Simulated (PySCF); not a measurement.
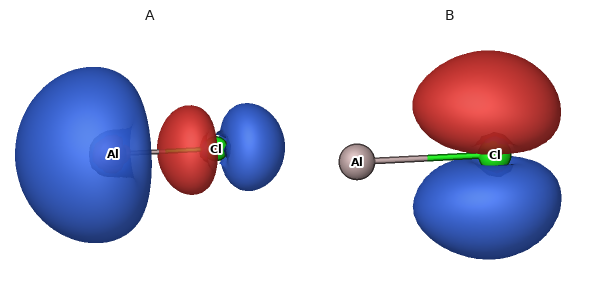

*AlCl. Two frontier orbitals, each drawn at the value that holds 80 % of its norm (blue and red are the two phases), in no order; of a degenerate pair one member is drawn.*

Method: PySCF 2.14.0, PBE0/aug-cc-pVDZ(-PP), non-relativistic Hamiltonian with scalar-relativistic core potentials where named, at a bond length of 2.177 Å.

> Name the orbitals and rank them from lowest to highest energy.

Orbital B: π, occupied, −9.17 eV; mainly on Cl (95 %).
Orbital A: σ, occupied, −7.12 eV; mainly on Al (85 %).
